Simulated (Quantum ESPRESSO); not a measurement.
# 1T-ZrSSe, 1 layer: a series in biaxial strain, part 3 of 7

What law, if any, do the results for 1T-ZrSSe, 1 layer follow against biaxial strain?

Quantum ESPRESSO 7.5; plane-wave DFT, PBE, GBRV ultrasoft pseudopotentials.

So far. Step 2 (Variable-cell relaxation of the reference):  The last row is no step: it is a fresh SCF in the final cell with a new plane-wave basis, +0 meV from the row before. Step 3 (Relaxation with pw.x, -4 %): The relaxation lowers the energy by 18 meV an atom.

## (4) Self-consistent run, -4 %

The self-consistent run of this member.

m0.scf.in

```
&control
  prefix = 'm0.scf'
  outdir = './out'
  pseudo_dir = './pseudo'
  calculation = 'scf'
  tprnfor = .true.
  tefield = .true.
  dipfield = .true.
/
&system
  ibrav = 0
  nat = 3
  ntyp = 3
  ecutwfc = 40
  ecutrho = 200
  occupations = 'smearing'
  smearing = 'fd'
  degauss = 0.002
  edir = 3
  emaxpos = 0.97
  eopreg = 0.04
  eamp = 0.0
  nbnd = 16
/
&electrons
  conv_thr = 1e-09
  mixing_beta = 0.4
  electron_maxstep = 120
  mixing_mode = 'plain'
/
ATOMIC_SPECIES
  Se  78.9710  se_pbe_v1.uspp.F.UPF
  Zr  91.2240  zr_pbe_v1.uspp.F.UPF
  S   32.0600  s_pbe_v1.4.uspp.F.UPF
CELL_PARAMETERS angstrom
  3.59046325632000 0.00000000000000 0.00000000000000
  -1.79523162816000 3.10943239200000 0.00000000000000
  0.00000000000000 0.00000000000000 18.30225778000000
ATOMIC_POSITIONS crystal
  Se  0.666666666700 0.333333333300 0.413654899600
  Zr  0.000000000000 0.000000000000 0.506625287800
  S   0.333333333300 0.666666666700 0.586470445900
K_POINTS automatic
  12 12 1 0 0 0
```

Started as:

```console
OMP_NUM_THREADS=1 mpirun -n 4 pw.x -nk 4 -in m0.scf.in > m0.scf.out
```

Log:

```text
[banner, memory and clock lines left out]
Program PWSCF v.7.5 starts
[citation notice left out]

[...]
bravais-lattice index     =            0
     lattice parameter (alat)  =       6.7850  a.u.
     unit-cell volume          =    1378.9003 (a.u.)^3
     number of atoms/cell      =            3
     number of atomic types    =            3
     number of electrons       =        24.00
     number of Kohn-Sham states=           16
     kinetic-energy cutoff     =      40.0000  Ry
     charge density cutoff     =     200.0000  Ry
     scf convergence threshold =      1.0E-09
     mixing beta               =       0.4000
     number of iterations used =            8  plain     mixing
     Exchange-correlation=  SLA  PW   PBX  PBC
                           (   1   4   3   4   0   0   0)

[...]
PseudoPot. # 1 for Se read from file:
     ./pseudo/se_pbe_v1.uspp.F.UPF
     Pseudo is Ultrasoft + core correction, Zval =  6.0
     Generated by new atomic code, or converted to UPF format
     Using radial grid of  877 points,  6 beta functions with:
                l(1) =   0
                l(2) =   0
                l(3) =   1
                l(4) =   1
                l(5) =   2
                l(6) =   2
     Q(r) pseudized with  8 coefficients,  rinner =    1.300   1.300   1.300
                                                       1.300   1.300

     PseudoPot. # 2 for Zr read from file:
     ./pseudo/zr_pbe_v1.uspp.F.UPF
     Pseudo is Ultrasoft + core correction, Zval = 12.0
     Generated by new atomic code, or converted to UPF format
     Using radial grid of  887 points,  6 beta functions with:
                l(1) =   0
                l(2) =   0
                l(3) =   1
                l(4) =   1
                l(5) =   2
                l(6) =   2
     Q(r) pseudized with  6 coefficients,  rinner =    1.200   1.200   1.200
                                                       1.200   1.200

     PseudoPot. # 3 for S  read from file:
     ./pseudo/s_pbe_v1.4.uspp.F.UPF
     Pseudo is Ultrasoft + core correction, Zval =  6.0
     Generated by new atomic code, or converted to UPF format
     Using radial grid of  907 points,  6 beta functions with:
                l(1) =   0
                l(2) =   0
                l(3) =   1
                l(4) =   1
                l(5) =   2
                l(6) =   2
     Q(r) pseudized with  8 coefficients,  rinner =    1.300   1.300   1.300
                                                       1.300   1.300

     atomic species   valence    mass     pseudopotential
     Se                6.00    78.97100     Se( 1.00)
     Zr               12.00    91.22400     Zr( 1.00)
     S                 6.00    32.06000     S ( 1.00)

     No symmetry found

[...]
number of k points=    74  Fermi-Dirac smearing, width (Ry)=  0.0020
[...]
Dense  grid:    65927 G-vectors     FFT dimensions: (  32,  32, 160)

     Smooth grid:    47305 G-vectors     FFT dimensions: (  27,  27, 144)

     Initial potential from superposition of free atoms

     starting charge      23.9977, renormalised to      24.0000

     negative rho (up, down):  6.081E-02 0.000E+00

     Adding external electric field

     Computed dipole along edir(3) :
        Dipole                0.0001 Ry au,          0.0003 Debye
        Dipole field          0.0000 Ry au,

        Potential amp.       -0.0001 Ry
        Total length         33.2028 bohr

     Starting wfcs are   21 randomized atomic wfcs

     per-process dynamical memory:    72.7 Mb

     Self-consistent Calculation

     iteration #  1     ecut=    40.00 Ry     beta= 0.40
     Davidson diagonalization with overlap
     ethr =  1.00E-02,  avg # of iterations =  2.2

     Threshold (ethr) on eigenvalues was too large:
     Diagonalizing with lowered threshold

     Davidson diagonalization with overlap
     ethr =  5.54E-04,  avg # of iterations =  1.5

     negative rho (up, down):  6.155E-02 0.000E+00

     Adding external electric field

     Computed dipole along edir(3) :
        Dipole               -0.0659 Ry au,         -0.1675 Debye
        Dipole field         -0.0006 Ry au,

        Potential amp.        0.0399 Ry
        Total length         33.2028 bohr

     total energy              =    -167.14784238 Ry
     estimated scf accuracy    <       0.14092897 Ry

     iteration #  2     ecut=    40.00 Ry     beta= 0.40
[...]
negative rho (up, down):  6.217E-02 0.000E+00

[...]
Dipole                0.1251 Ry au,          0.3179 Debye
[...]
total energy              =    -167.15818373 Ry
     estimated scf accuracy    <       0.02981639 Ry

     iteration #  3     ecut=    40.00 Ry     beta= 0.40
[...]
negative rho (up, down):  6.244E-02 0.000E+00

[...]
Dipole               -0.0549 Ry au,         -0.1394 Debye
[...]
total energy              =    -167.15900601 Ry
     estimated scf accuracy    <       0.06007437 Ry

     iteration #  4     ecut=    40.00 Ry     beta= 0.40
[...]
negative rho (up, down):  6.264E-02 0.000E+00

[...]
Dipole               -0.0045 Ry au,         -0.0114 Debye
[...]
total energy              =    -167.16599165 Ry
     estimated scf accuracy    <       0.01404077 Ry

     iteration #  5     ecut=    40.00 Ry     beta= 0.40
[...]
negative rho (up, down):  6.310E-02 0.000E+00

[...]
Dipole               -0.0011 Ry au,         -0.0027 Debye
[...]
total energy              =    -167.16737747 Ry
     estimated scf accuracy    <       0.00093401 Ry

     iteration #  6     ecut=    40.00 Ry     beta= 0.40
[...]
negative rho (up, down):  6.311E-02 0.000E+00

[...]
Dipole               -0.0045 Ry au,         -0.0116 Debye
[...]
total energy              =    -167.16747069 Ry
     estimated scf accuracy    <       0.00027215 Ry

[...]
iteration #  9     ecut=    40.00 Ry     beta= 0.40
[...]
negative rho (up, down):  6.309E-02 0.000E+00

[...]
Dipole               -0.0042 Ry au,         -0.0106 Debye
[...]
total energy              =    -167.16751221 Ry
     estimated scf accuracy    <       0.00000020 Ry

     iteration # 10     ecut=    40.00 Ry     beta= 0.40
[...]
negative rho (up, down):  6.309E-02 0.000E+00

[...]
Dipole               -0.0042 Ry au,         -0.0106 Debye
[...]
total energy              =    -167.16751237 Ry
     estimated scf accuracy    <          9.8E-09 Ry

     iteration # 11     ecut=    40.00 Ry     beta= 0.40
[...]
negative rho (up, down):  6.309E-02 0.000E+00

[...]
Dipole               -0.0042 Ry au,         -0.0106 Debye
[...]
total energy              =    -167.16751238 Ry
     estimated scf accuracy    <          1.8E-09 Ry

     iteration # 12     ecut=    40.00 Ry     beta= 0.40
[...]
negative rho (up, down):  6.309E-02 0.000E+00

[...]
Dipole               -0.0041 Ry au,         -0.0105 Debye
[...]
End of self-consistent calculation

          k = 0.0000 0.0000 0.0000 (  5877 PWs)   bands (ev):

   -50.2163 -28.3027 -28.1356 -28.1356 -14.1436 -13.1610  -5.4624  -3.7385
    -3.7385  -2.5524  -0.8792  -0.8792   0.2738   0.2738   0.6846   3.6376

          k = 0.0000 0.0962 0.0000 (  5861 PWs)   bands (ev):

   -50.2146 -28.2978 -28.1573 -28.1403 -14.0683 -13.1561  -5.3612  -3.9947
    -3.7056  -2.3455  -1.4861  -1.1484   0.3168   0.5767   0.8644   3.2524

[...]
the Fermi energy is    -0.7948 ev

!    total energy              =    -167.16751238 Ry
     estimated scf accuracy    <          1.4E-10 Ry
     smearing contrib. (-TS)   =      -0.00002212 Ry
     internal energy E=F+TS    =    -167.16749027 Ry

     The total energy is F=E-TS. E is the sum of the following terms:
     one-electron contribution =    -632.69863901 Ry
     hartree contribution      =     317.28208057 Ry
     xc contribution           =     -56.00485023 Ry
     ewald contribution        =     204.25391825 Ry
     electric field correction =       0.00000016 Ry

     convergence has been achieved in  12 iterations

     negative rho (up, down):  6.309E-02 0.000E+00

     Forces acting on atoms (cartesian axes, Ry/au):

     atom    1 type  1   force =    -0.00000004    0.00000001   -0.00011148
     atom    2 type  2   force =     0.00000008   -0.00000003    0.00029120
     atom    3 type  3   force =    -0.00000005    0.00000001   -0.00017972

     Total force =     0.000360     Total SCF correction =     0.000048
     SCF correction compared to forces is large: reduce conv_thr to get better values

[...]
```

The job ended after 52 s (4 MPI ranks of Arm Neoverse V1, shared host; peak memory 0.58 GiB).

Read from the output:

```
free energy                          : -2274.4299 eV
energy at zero smearing              : -2274.4297 eV
Fermi energy                         : -0.7948 eV
dipole along the normal              : -0.002186 e·Å
valence top, on the run's zero       : -0.8792 eV
conduction bottom, on the run's zero : -0.6935 eV
gap by band count                    : 0.1857 eV
```

## (5) Potential by pp.x, -4 %

plot_num = 11 writes the bare and Hartree potential, from which vacuum levels or, in a crystal, the mean potential are read.

m0.pot.in

```
&inputpp
  prefix = 'm0.scf'
  outdir = './out'
  filplot = 'm0.pot.dat'
  plot_num = 11
/
```

Started as:

```console
OMP_NUM_THREADS=1 mpirun -n 4 pp.x -in m0.pot.in > m0.pot.out
```

Log:

```text
[banner, memory and clock lines left out]
Program POST-PROC v.7.5 starts

          URL

     ./out/m0.scf.save/

     IMPORTANT: XC functional enforced from input :
     Exchange-correlation= PBE
                           (   1   4   3   4   0   0   0)
     Any further DFT definition will be discarded
     Please, verify this is what you really want

     negative rho (up, down):  6.309E-02 0.000E+00

     Adding external electric field

     Computed dipole along edir(3) :
        Dipole               -0.0041 Ry au,         -0.0105 Debye
        Dipole field         -0.0000 Ry au,

        Potential amp.        0.0025 Ry
        Total length         33.2028 bohr

     Calling punch_plot, plot_num =  11

     Adding external electric field

     Computed dipole along edir(3) :
        Dipole               -0.0041 Ry au,         -0.0105 Debye
        Dipole field         -0.0000 Ry au,

        Potential amp.        0.0025 Ry
        Total length         33.2028 bohr

     Writing data to file  m0.pot.dat
     Message from routine chdens:
     namelist plot not found or invalid, exiting
```

Elapsed: 1.2 s, on 4 MPI ranks; peak memory 0.09 GiB; 4.3 s of CPU time.

Read from the output:

| Quantity | Value |
| --- | --- |
| slope of the potential above | 8.23e-6 eV/Å |
| upper vacuum line continued to the top atoms, over the valence top | 5.501 eV |
| slope of the potential below | -1.01e-5 eV/Å |
| lower vacuum line continued to the bottom atoms, over the valence top | 5.466 eV |
| vacuum level at the upper face over the valence top of the mesh | 5.501 eV |
| vacuum level at the lower face over the valence top of the mesh | 5.466 eV |

Electrostatic potential energy of an electron, with the sawtooth; zero at the highest filled level of the SCF mesh. The potential energy, planar mean by z:

| z (Å) | potential energy, planar mean (eV) |
| --- | --- |
| 0 | 5.47 |
| 2 | 5.47 |
| 4 | 5.46 |
| 6 | 5.07 |
| 8 | -8.12 |
| 10 | -7.26 |
| 12 | 4.77 |
| 14 | 5.50 |
| 16 | 5.50 |
| 18 | 5.49 |

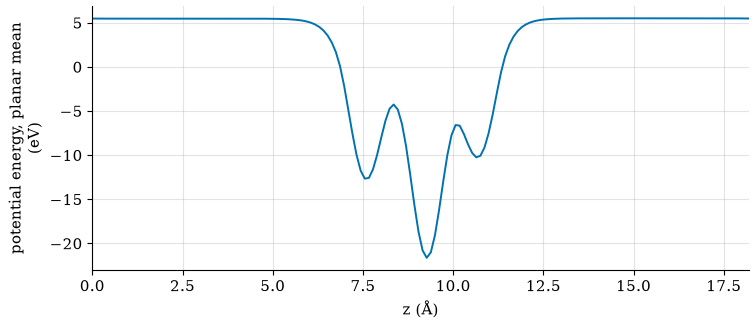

Potential energy, planar mean against z.

(Continued in part 4 of 7.)

[Logs are printed without paths, hosts, clocks, repeated set-up lines and the standing remarks that a program may print on its own settings, such as how far it seeks lower states.]

[Hosts, paths, dates, database ids (printed as entryN), source tags and the programs' standing remarks are cut or masked in the printed files.]

[Maps of the electrostatic potential energy from the unnamed code leave out the sawtooth potential of an applied field or a dipole correction, so their vacuum need not be flat; planar profiles and work functions include it.]
